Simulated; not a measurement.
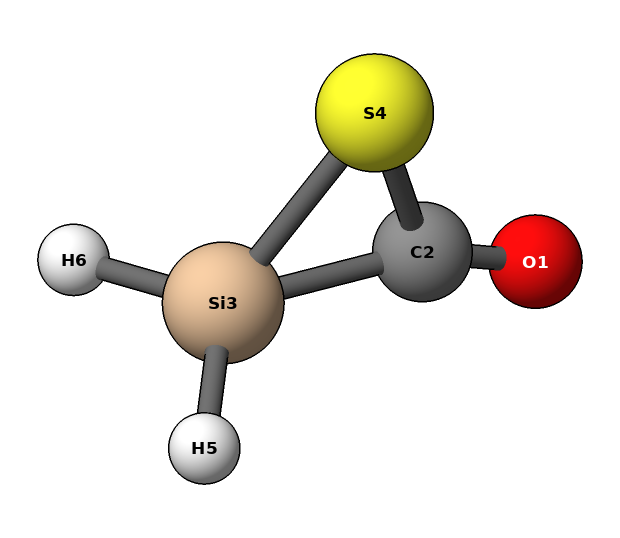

The questions are on Mulliken charges. Computed geometry: PBE0-D4/def2-TZVP optimisation. No frequency run is at hand to confirm it as a minimum. Method: RKS PBE0-D4/def2-TZVP.

> Which atom carries the highest charge (most positive or least negative)?

Si3 (0.21 e).

> And the lowest?

O1 (−0.21 e).

Give the Mulliken charges atom by atom.

```
atom  value (e)
  O1      −0.21
  C2       0.13
 Si3       0.21
  S4      −0.16
  H5       0.01
  H6       0.01
```

Mulliken values depend strongly on the basis set and can even reverse the polarity of a bond.

The PBE0-D4/def2-TZVP relaxation behind this (6 atoms in its input) needed 24 s on 2 threads of AMD EPYC 7R43. The host was shared, so the time is rough. The program was a development build.
